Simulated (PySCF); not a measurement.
# CH7PSSi: NMR shifts, electronic excitations and K edges in gas and solvents, part 2 of 2

PySCF 2.14.0. Atoms count from 0.

## Step 5: TDDFT and polarisability: CAM-B3LYP/def2-SVPD

Job settings and geometry (Å):

```
{"job": {"kind": "uv", "xc": "CAM-B3LYP", "basis": "def2-SVPD", "dynamic": true, "nstates": 6, "ntriplets": 0}, "charge": 0, "multiplicity": 1}
C     -2.393679     0.041541     0.039848
S     -0.925427     0.794928     0.811850
Si     0.622589    -0.236946    -0.245437
P      2.562780     0.612277     0.550007
H     -2.418048     0.227803    -1.043336
H     -2.439557    -1.039241     0.234744
H     -3.268781     0.520286     0.499645
H      0.595492    -1.706113     0.039096
H      0.447769    -0.056634    -1.722164
H      3.328022    -0.010222    -0.485469
H      2.414207     1.834121    -0.175333
```

Method: TDDFT CAM-B3LYP/def2-SVPD, vertical, gas phase, core orbitals frozen in the response.

Log:

```text
coarse grid: 10304 points
cycle   1  E = -1070.8805136495  dE = -1.195e-02  |g| = 2.388e-01  |ddm| = 3.558e+00
cycle   2  E = -1070.8923200970  dE = -1.181e-02  |g| = 1.816e-01  |ddm| = 7.379e-01
cycle   3  E = -1070.9031614779  dE = -1.084e-02  |g| = 2.500e-02  |ddm| = 3.402e-01
cycle   4  E = -1070.9034030942  dE = -2.416e-04  |g| = 6.964e-03  |ddm| = 6.193e-02
cycle   5  E = -1070.9034201279  dE = -1.703e-05  |g| = 2.052e-03  |ddm| = 1.635e-02
cycle   6  E = -1070.9034214788  dE = -1.351e-06  |g| = 8.075e-04  |ddm| = 3.898e-03
final grid: 84416 points
cycle   7  E = -1071.0213792517  dE = -8.790e-06  |g| = 2.234e-03  |ddm| = 2.336e-02
cycle   8  E = -1071.0213792667  dE = -1.500e-08  |g| = 2.248e-03  |ddm| = 6.040e-03
cycle   9  E = -1071.0213805723  dE = -1.306e-06  |g| = 1.157e-04  |ddm| = 2.615e-03
cycle  10  E = -1071.0213805770  dE = -4.721e-09  |g| = 5.496e-05  |ddm| = 3.434e-04
cycle  11  E = -1071.0213805782  dE = -1.157e-09  |g| = 6.787e-06  |ddm| = 1.128e-04
cycle  12  E = -1071.0213805782  dE = -2.819e-11  |g| = 2.546e-06  |ddm| = 1.994e-05
converged SCF energy = -1071.0213805782

Static polarisability (au): isotropic 90.963, principal 73.519 83.144 116.225

Singlet excitations
state   eV       nm        f      main configurations
  1   5.5227    224.5   0.00304   H->L 0.85
  2   6.1215    202.5   0.01018   H->L+2 0.45, H->L+1 0.41
  3   6.5307    189.8   0.00369   H->L+1 0.49, H->L+2 0.30, H-1->L+2 0.09
  4   6.5747    188.6   0.00831   H-1->L+2 0.57
  5   6.6596    186.2   0.02350   H-1->L 0.61, H-1->L+1 0.15
  6   6.7006    185.0   0.00703   H->L+3 0.56, H->L+2 0.14, H->L+5 0.11
```

It took 39 s on 1 thread, shared host.

The orbitals next to the gap, with their largest atomic shares:

```
orbital      eV                       atoms
 HOMO−3  -10.49  P3 34 %, Si2 21 %, H7 11 %
 HOMO−2  -10.00  S1 56 %, Si2 17 %, C0 11 %
 HOMO−1   -8.95  P3 64 %, Si2 15 %, H10 6 %
   HOMO   -8.28  S1 70 %, C0 10 %, Si2 10 %
   LUMO    0.71  S1 33 %, Si2 19 %, P3 10 %
 LUMO+1    0.93  Si2 28 %, P3 21 %, S1 12 %
 LUMO+2    1.21  P3 27 %, S1 26 %, Si2 14 %
```

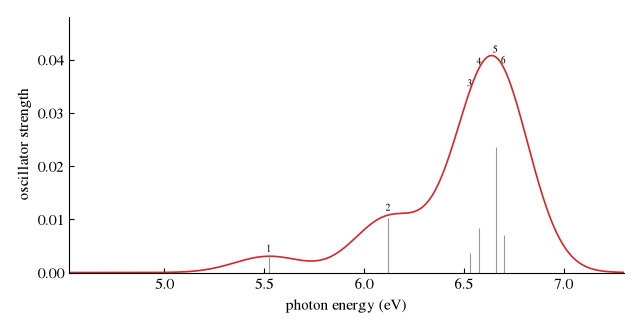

Absorption spectrum from the 6 singlet states computed; above the last one it falls off for lack of states. Lines are broadened to a width of 0.40 eV (Gaussian).

Ground-state properties from the same run:

```
           property  computed
  dipole moment (D)      1.86
polarisability (Å³)     13.48
 HOMO–LUMO gap (eV)      8.98
      −ε(HOMO) (eV)      8.28
C6 with itself (au)      2776
```

## Step 6: TDDFT and polarisability: CAM-B3LYP/def2-SVPD in chloroform

The job, as its differences from that of step 5:

```diff
@@ -1,2 +1,2 @@
-{"job": {"kind": "uv", "xc": "CAM-B3LYP", "basis": "def2-SVPD", "dynamic": true, "nstates": 6, "ntriplets": 0}, "charge": 0, "multiplicity": 1}
+{"job": {"kind": "uv", "xc": "CAM-B3LYP", "basis": "def2-SVPD", "solvent": "chloroform", "nstates": 6, "ntriplets": 0}, "charge": 0, "multiplicity": 1}
 C     -2.393679     0.041541     0.039848
```

Level: TDDFT CAM-B3LYP/def2-SVPD, vertical, IEF-PCM chloroform (non-equilibrium linear response), core orbitals frozen in the response.

Log:

```text
coarse grid: 10304 points
cycle   1  E = -1070.8868781765  dE = -1.788e-02  |g| = 2.239e-01  |ddm| = 3.559e+00
cycle   2  E = -1070.8999585211  dE = -1.308e-02  |g| = 1.472e-01  |ddm| = 6.900e-01
cycle   3  E = -1070.9067859694  dE = -6.827e-03  |g| = 2.208e-02  |ddm| = 2.927e-01
cycle   4  E = -1070.9069843354  dE = -1.984e-04  |g| = 5.591e-03  |ddm| = 5.925e-02
cycle   5  E = -1070.9069968022  dE = -1.247e-05  |g| = 1.423e-03  |ddm| = 1.414e-02
cycle   6  E = -1070.9069975646  dE = -7.624e-07  |g| = 6.725e-04  |ddm| = 3.327e-03
final grid: 84416 points
cycle   7  E = -1071.0249363077  dE = -8.885e-06  |g| = 2.106e-03  |ddm| = 2.330e-02
cycle   8  E = -1071.0249364080  dE = -1.002e-07  |g| = 2.057e-03  |ddm| = 5.868e-03
cycle   9  E = -1071.0249374909  dE = -1.083e-06  |g| = 8.882e-05  |ddm| = 2.375e-03
cycle  10  E = -1071.0249374945  dE = -3.570e-09  |g| = 4.074e-05  |ddm| = 2.995e-04
cycle  11  E = -1071.0249374951  dE = -6.476e-10  |g| = 5.533e-06  |ddm| = 9.727e-05
converged SCF energy = -1071.0249374951

Static polarisability (au): isotropic 116.900, principal 96.687 109.132 144.881

Singlet excitations
state   eV       nm        f      main configurations
  1   5.6091    221.0   0.00508   H->L 0.84
  2   6.1709    200.9   0.01854   H->L+1 0.55, H->L+2 0.35
  3   6.5854    188.3   0.00970   H-1->L+2 0.46, H-1->L+3 0.13, H-1->L+1 0.09
  4   6.6475    186.5   0.01080   H->L+2 0.47, H->L+1 0.32
  5   6.6942    185.2   0.04189   H-1->L 0.61, H-1->L+3 0.10, H-1->L+1 0.09
  6   6.7830    182.8   0.00780   H->L+3 0.72, H->L+5 0.09
```

Wall time 33 s (1 thread, shared host).

In short: HOMO -8.28 eV, LUMO 0.84 eV; lowest singlet 5.61 eV.

## Step 7: Ultraviolet spectrum: CAM-B3LYP/def2-SVPD in dichloromethane

The job, as its differences from that of step 6:

```diff
@@ -1,2 +1,2 @@
-{"job": {"kind": "uv", "xc": "CAM-B3LYP", "basis": "def2-SVPD", "solvent": "chloroform", "nstates": 6, "ntriplets": 0}, "charge": 0, "multiplicity": 1}
+{"job": {"kind": "uv", "xc": "CAM-B3LYP", "basis": "def2-SVPD", "solvent": "dichloromethane", "nstates": 6, "ntriplets": 0}, "charge": 0, "multiplicity": 1}
 C     -2.393679     0.041541     0.039848
```

Level: TDDFT CAM-B3LYP/def2-SVPD, vertical, IEF-PCM dichloromethane (non-equilibrium linear response), core orbitals frozen in the response.

Log:

```text
coarse grid: 10304 points
cycle   1  E = -1070.8880460997  dE = -1.898e-02  |g| = 2.218e-01  |ddm| = 3.559e+00
cycle   2  E = -1070.9011852046  dE = -1.314e-02  |g| = 1.426e-01  |ddm| = 6.847e-01
cycle   3  E = -1070.9075467704  dE = -6.362e-03  |g| = 2.175e-02  |ddm| = 2.865e-01
cycle   4  E = -1070.9077417999  dE = -1.950e-04  |g| = 5.425e-03  |ddm| = 5.911e-02
cycle   5  E = -1070.9077538143  dE = -1.201e-05  |g| = 1.387e-03  |ddm| = 1.405e-02
cycle   6  E = -1070.9077545708  dE = -7.565e-07  |g| = 6.511e-04  |ddm| = 3.375e-03
final grid: 84416 points
cycle   7  E = -1071.0256892879  dE = -8.895e-06  |g| = 2.077e-03  |ddm| = 2.330e-02
cycle   8  E = -1071.0256894015  dE = -1.136e-07  |g| = 2.018e-03  |ddm| = 5.823e-03
cycle   9  E = -1071.0256904424  dE = -1.041e-06  |g| = 8.514e-05  |ddm| = 2.328e-03
cycle  10  E = -1071.0256904460  dE = -3.544e-09  |g| = 3.856e-05  |ddm| = 2.969e-04
cycle  11  E = -1071.0256904466  dE = -5.939e-10  |g| = 5.580e-06  |ddm| = 9.545e-05
converged SCF energy = -1071.0256904466

Static polarisability (au): isotropic 123.354, principal 103.348 115.907 150.807

Singlet excitations
state   eV       nm        f      main configurations
  1   5.6320    220.1   0.00515   H->L 0.84
  2   6.1840    200.5   0.01950   H->L+1 0.59, H->L+2 0.32
  3   6.5997    187.9   0.00995   H-1->L+2 0.44, H-1->L+3 0.14, H-1->L+1 0.11
  4   6.6733    185.8   0.01091   H->L+2 0.51, H->L+1 0.28, H-1->L 0.09
  5   6.7127    184.7   0.04142   H-1->L 0.57, H-1->L+3 0.12, H-1->L+2 0.08
  6   6.8063    182.2   0.00770   H->L+3 0.73
```

It took 33 s on 1 thread, shared host.

Key values: HOMO -8.29 eV, LUMO 0.85 eV; lowest singlet 5.63 eV.

## Step 8: Core excitations: BHandHLYP/def2-SVPD+aug-pcX-1+pcseg-1

The job, as its differences from that of step 7:

```diff
@@ -1,2 +1,2 @@
-{"job": {"kind": "uv", "xc": "CAM-B3LYP", "basis": "def2-SVPD", "solvent": "dichloromethane", "nstates": 6, "ntriplets": 0}, "charge": 0, "multiplicity": 1}
+{"job": {"kind": "xas", "xc": "BHandHLYP", "basis": {"default": "aug-pcX-1", "H": "pcseg-1", "Si": "def2-SVPD", "S": "def2-SVPD", "P": "def2-SVPD"}}, "charge": 0, "multiplicity": 1}
 C     -2.393679     0.041541     0.039848
```

Level: core-valence-separated TDA BHandHLYP/aug-pcX-1 H:pcseg-1 Si:def2-SVPD S:def2-SVPD P:def2-SVPD, K edges, non-relativistic, gas phase.

Log:

```text
coarse grid: 10304 points
cycle   1  E = -1070.9202202468  dE = -1.138e-02  |g| = 2.313e-01  |ddm| = 3.154e+00
cycle   2  E = -1070.9332417305  dE = -1.302e-02  |g| = 1.569e-01  |ddm| = 5.695e-01
cycle   3  E = -1070.9415366733  dE = -8.295e-03  |g| = 3.122e-02  |ddm| = 2.931e-01
cycle   4  E = -1070.9418960429  dE = -3.594e-04  |g| = 6.318e-03  |ddm| = 5.151e-02
cycle   5  E = -1070.9419086477  dE = -1.260e-05  |g| = 1.701e-03  |ddm| = 9.010e-03
cycle   6  E = -1070.9419095685  dE = -9.208e-07  |g| = 6.455e-04  |ddm| = 2.673e-03
final grid: 84416 points
cycle   7  E = -1071.0182417220  dE = -1.433e-05  |g| = 1.974e-03  |ddm| = 1.363e-02
cycle   8  E = -1071.0182418601  dE = -1.382e-07  |g| = 1.791e-03  |ddm| = 3.182e-03
cycle   9  E = -1071.0182426558  dE = -7.957e-07  |g| = 1.315e-04  |ddm| = 1.520e-03
cycle  10  E = -1071.0182426611  dE = -5.295e-09  |g| = 6.021e-05  |ddm| = 2.962e-04
cycle  11  E = -1071.0182426624  dE = -1.339e-09  |g| = 6.946e-06  |ddm| = 1.059e-04
cycle  12  E = -1071.0182426625  dE = -3.502e-11  |g| = 2.638e-06  |ddm| = 2.257e-05
converged SCF energy = -1071.0182426625

C K edge
   eV          f      from atoms
  285.116   0.04568   C0
  286.287   0.01388   C0
  287.023   0.02999   C0
  287.170   0.03437   C0
  287.519   0.00438   C0
  287.926   0.00007   C0
  288.175   0.00313   C0
  288.544   0.00148   C0
```

It took 15 s on 1 thread, shared host.

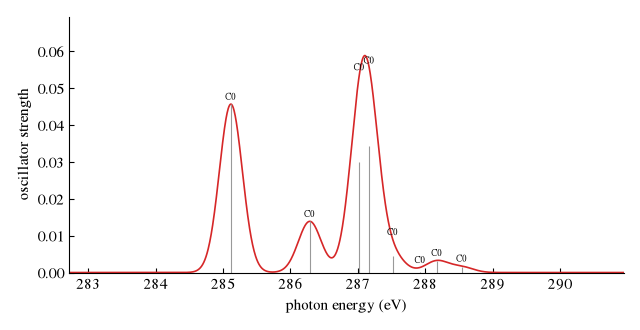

The C K edge. Lines are broadened to a width of 0.40 eV (Gaussian).

## Step 9: Comparing the runs: NMR shifts

Shifts (ppm), means over like atoms, with basis size and wall time:

```
                             run    C0    H7    H4    H9    S1    Si2     P3  functions  time
     PBE0/pcSseg-1 in chloroform  16.6  5.06  2.10  1.98  -218  -16.6  -17.6        124  28 s
PBE0/pcSseg-1 in dichloromethane  16.7  5.07  2.13  2.03  -220  -16.5  -17.5        124  22 s
```

The continuum's effect on the ground state:

```
        solvent     ε  polarisation energy (Eh)  μ (D)
     chloroform  4.71                   -0.0048   2.80
dichloromethane  8.93                   -0.0060   2.94
```

## Step 10: Comparing the runs: electronic excitations

Excitations and ground-state properties, with basis size and wall time:

```
                                   run  lowest singlet (eV)  brightest (eV)      f  gap (eV)  α (Å³)  μ (D)  functions  time
                   CAM-B3LYP/def2-SVPD                 5.52            6.66  0.024      8.98   13.48   1.86        151  39 s
     CAM-B3LYP/def2-SVPD in chloroform                 5.61            6.69  0.042      9.12   17.32   2.43        151  33 s
CAM-B3LYP/def2-SVPD in dichloromethane                 5.63            6.71  0.041      9.14   18.28   2.58        151  33 s
```

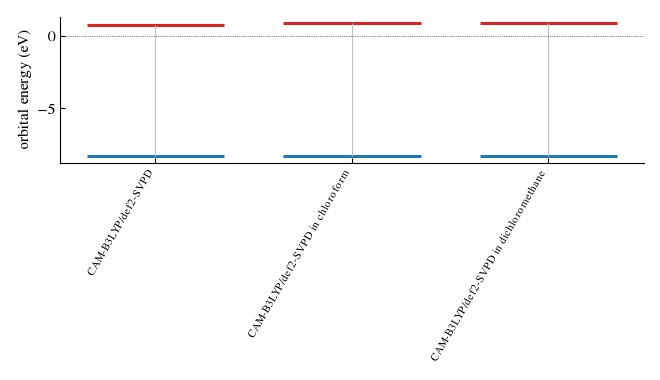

HOMO (blue) and LUMO (red) run by run.

The continuum's effect on the ground state:

```
        solvent     ε  polarisation energy (Eh)  μ (D)
     chloroform  4.71                   -0.0041   2.43
dichloromethane  8.93                   -0.0051   2.58
```

## Step 11: What came out

The summary covers parts 1 to 2.

| quantity | value |
| --- | --- |
| point group | C1 |
| rotational constants (main isotopes) | 9.36, 1.46, 1.31 GHz |
| ¹³C shifts against TMS (PBE0/pcSseg-1, chloroform) | 16.6 ppm |
| ¹H shifts against TMS (PBE0/pcSseg-1, chloroform, means over atoms taken as alike) | 5.06, 2.10, 1.98 ppm |
| ³³S shifts against CS2 (PBE0/pcSseg-1, chloroform) | -218 ppm |
| ²⁹Si shifts against TMS (PBE0/pcSseg-1, chloroform) | -16.6 ppm |
| ³¹P shifts against PH3 (PBE0/pcSseg-1, chloroform) | -17.6 ppm |
| lowest singlet (CAM-B3LYP/def2-SVPD) | 5.52 eV (224 nm), f = 0.003 |
| brightest single state of those computed | state 5, 6.66 eV, f = 0.024 |
| C K edge | first line 285.12 eV, strongest 285.12 eV (f = 0.046) |
| range of the shift of S1 | -220 to -218 ppm |
| range of the lowest singlet | 5.52 to 5.63 eV |

What this shows: Relaxing lowered the energy by 0.110 eV in 5 steps; the close pair that moved most is P3–H9, from 1.383 to 1.430 Å. At PBE0/pcSseg-1: The widest tensor belongs to S1: span 280 ppm, with a paramagnetic part of -346 ppm. The first singlet state (HOMO→LUMO 0.85) lies at 5.52 eV and is weak; of the 6 states computed, the strongest absorption comes from state 5 at 6.66 eV. At the C edge the strongest single line lifts a 1s electron of C0 into several orbitals, led by LUMO (weight 0.31), and it is the first line. Absolute edge energies from this method are off by several eV; spacings are better. Across the 2 runs the shift of S1 moves most, between -220 (PBE0/pcSseg-1 in dichloromethane) and -218 ppm (PBE0/pcSseg-1 in chloroform). The continuum holds electrostatics alone: no hydrogen bonds to the solvent, and the gas-phase geometry is kept. The lowest singlet runs from 5.52 eV (CAM-B3LYP/def2-SVPD) to 5.63 eV (CAM-B3LYP/def2-SVPD in dichloromethane), while the orbital gap spans 8.98 to 9.14 eV. The lowest state need not be the same one in every run.
